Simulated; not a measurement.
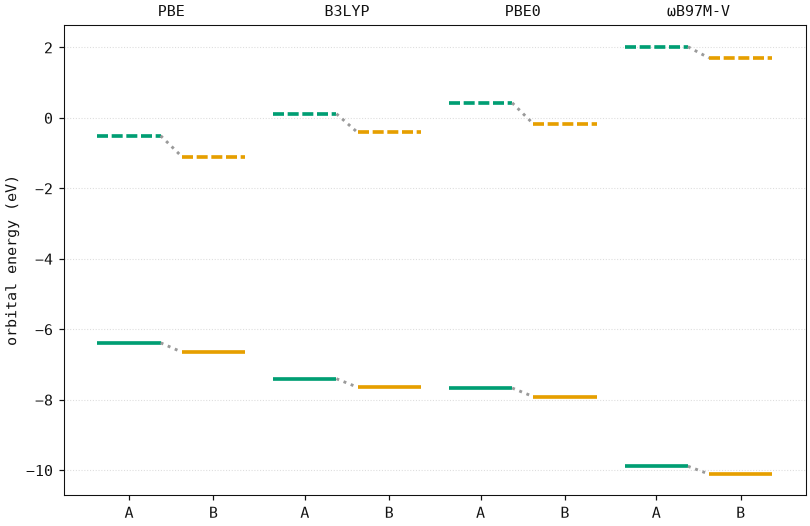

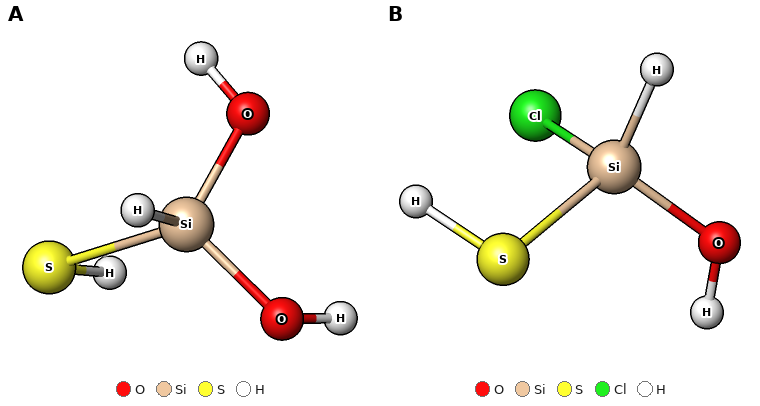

One change: A, SiH₄SO₂ (SMILES O[SiH](O)S), becomes B, SiH₃SOCl (SMILES O[Si@H](S)Cl). OH on Si is replaced by Cl. HOMO (solid) and LUMO (dashed) computed in def2-TZVPP at PBE0-D4/def2-TZVP geometries, both minima by their frequencies, gas phase. Empty levels above zero depend strongly on the basis.

Q: What does the change do to HOMO and LUMO?

A: PBE: the HOMO falls by 0.26 eV, the LUMO falls by 0.59 eV, and the separation goes from 5.88 to 5.55 eV. B3LYP: the HOMO falls by 0.24 eV, the LUMO falls by 0.53 eV, and the separation goes from 7.52 to 7.23 eV. PBE0: the HOMO falls by 0.24 eV, the LUMO falls by 0.60 eV, and the separation goes from 8.10 to 7.74 eV. ωB97M-V: the HOMO falls by 0.22 eV, the LUMO falls by 0.32 eV, and the separation goes from 11.91 to 11.81 eV.

Q: Do the functionals agree on the effect?

A: They agree on the direction for both levels; the HOMO shift lies between −0.26 and −0.22 eV and the LUMO shift between −0.60 and −0.32 eV, while the separations themselves differ by up to 6.3 eV between functionals.
